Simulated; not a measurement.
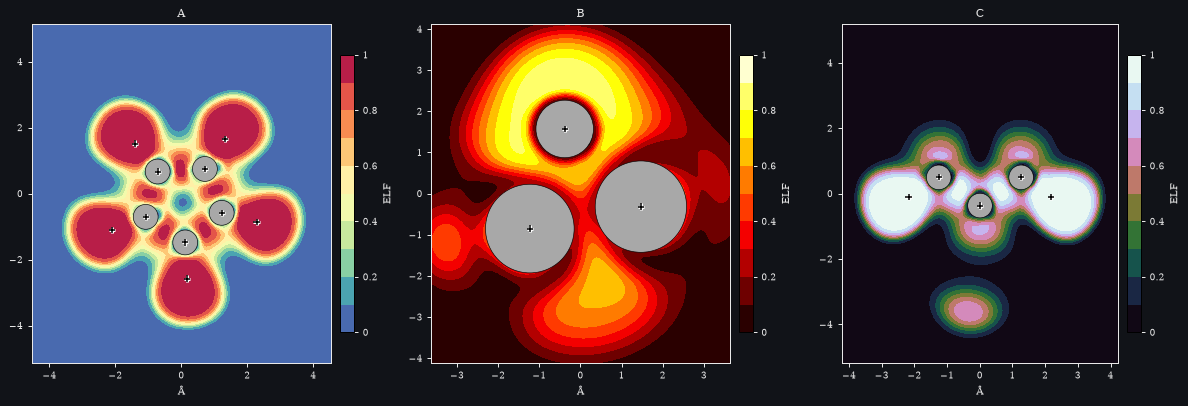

The ELF of 3 systems, each on a plane through atoms (crosses mark nuclei in the plane; grey discs cover the cores).

All numbers below come from RKS PBE0-D4/def2-TZVP.

System 1: Hf3Si2, the plane of atoms Hf3, Hf1 and Si5. Geometry: PBE-D4/def2-SVP; core potentials replace the inner electrons of Hf.

```yaml
atoms:
  - { symbol: Hf, position_ang: [-0.0959, -0.8414, 1.4304] }
  - { symbol: Hf, position_ang: [-0.6660, -0.2918, -1.4946] }
  - { symbol: Hf, position_ang: [0.8994, 1.3379, 0.0754] }
  - { symbol: Si, position_ang: [-1.6809, 0.9525, 0.5067] }
  - { symbol: Si, position_ang: [1.5434, -1.1572, -0.5180] }
```

System 2: C3H9Ga, the plane of atoms C5, C4 and C6. Geometry: PBE0-D4/def2-SVP.

```yaml
atoms:
  - { symbol: Ga, position_ang: [1.2987, 1.3581, -0.0368] }
  - { symbol: H, position_ang: [2.8702, 1.4182, 0.0822] }
  - { symbol: H, position_ang: [0.4806, 2.7089, -0.1167] }
  - { symbol: C, position_ang: [0.2851, -0.3540, -0.0544] }
  - { symbol: C, position_ang: [-0.6819, -0.4128, -1.2348] }
  - { symbol: C, position_ang: [-0.4532, -0.5222, 1.2746] }
  - { symbol: H, position_ang: [1.0175, -1.1742, -0.1525] }
  - { symbol: H, position_ang: [-0.1664, -0.3602, -2.2079] }
  - { symbol: H, position_ang: [-1.4124, 0.4134, -1.2048] }
  - { symbol: H, position_ang: [-1.2616, -1.3539, -1.2283] }
  - { symbol: H, position_ang: [-1.0304, -1.4648, 1.2908] }
  - { symbol: H, position_ang: [0.2294, -0.5503, 2.1402] }
  - { symbol: H, position_ang: [-1.1756, 0.2938, 1.4484] }
```

System 3: C10H10Br2Hf (HfCp2Br2), the plane of atoms C12, C13 and H18. Geometry: PBE-D4/def2-SVP; core potentials replace the inner electrons of Hf.

```xyz
23

Hf    0.6900    0.0092    0.0028
C    -1.3552    0.1833    1.4722
C    -0.4572    1.1911    1.9239
C     0.6764    0.5406    2.5074
C     0.4825   -0.8605    2.4026
C    -0.7626   -1.0893    1.7386
H    -2.3330    0.3540    1.0074
H    -0.6056    2.2753    1.8459
H     1.5556    1.0401    2.9301
H     1.1844   -1.6334    2.7341
H    -1.1977   -2.0699    1.5076
C    -1.1841   -0.6403   -1.5436
C    -0.0107   -1.1805   -2.1377
C     0.8202   -0.0938   -2.5464
C     0.1451    1.1196   -2.2307
C    -1.0847    0.7898   -1.5933
H    -2.0245   -1.2179   -1.1399
H     0.2303   -2.2449   -2.2378
H     1.8137   -0.1791   -3.0027
H     0.5240    2.1314   -2.4120
H    -1.8358    1.5062   -1.2388
Br    2.3342    2.0002    0.0274
Br    2.3949   -1.9311   -0.0172
```

Q: Which map belongs to which system?

A: Panel A is system 3, C10H10Br2Hf: the plane holds C and H. C–C (1.42 Å): the ELF peaks at about 0.95 between the atoms, as expected for a covalent bond. Panel B is system 1, Hf3Si2: the plane holds Hf and Si. Hf–Si (2.57 Å): the ELF peaks at about 0.65 in the valence shell of Si, 1.0 Å from its nucleus, and is about 0.40 at the midpoint. Panel C is system 2, C3H9Ga: the plane holds C and H. C–C (1.53 Å): the ELF peaks at about 0.95 between the atoms, as expected for a covalent bond.

Run times: 3 timed runs behind this (PBE0-D4/def2-TZVP single point; inputs of 5 to 23 atoms) needed 3.7 to 55 s of wall time each, on 4 threads of Arm Neoverse V1 or Arm Neoverse V2. Launch command of the longest: `dft run in.yaml --threads 4 --pin off --events-out ev --progress --plain --max-ram 6963MiB`. The hosts were shared, and the program was a development build.
